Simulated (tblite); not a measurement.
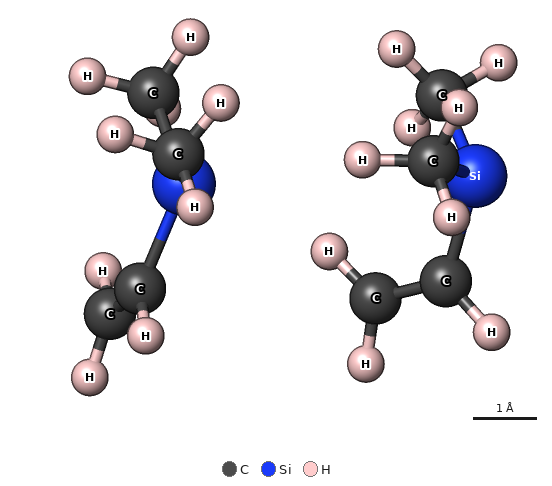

Two geometries of C4H9Si (multiplicity 2), drawn at one scale. One is the start of a relaxation, the other its converged end. A ball-and-stick model, seen from a free direction.

Level of theory: GFN2-xTB geometry optimisation, gas phase in tblite. 

Which geometry has the lower energy?

Answer. The left one is the relaxed one. After 112 geometry steps the energy has fallen by 11.0 kcal/mol. The largest move after the best rigid fit is that of an H atom, 1.30 Å. By element the largest moves are H 1.30 Å, C 0.51 Å, Si 0.28 Å. Among the contacts that change: C–Si 1.846 → 1.903 Å, C–H 1.127 → 1.088 Å, C–Si 1.827 → 1.851 Å, C–H 1.102 → 1.089 Å. Bond angles that change, for instance: C–Si–C 110.8° → 117.8°, C–Si–C 107.8° → 114.1°, C–C–H 116.1° → 122.1°. Among other motions, groups turn about C–Si by about 60°, C–Si by about 55°. The run took 0.49 s on 1 thread of Arm Neoverse V2, with other jobs on the host.
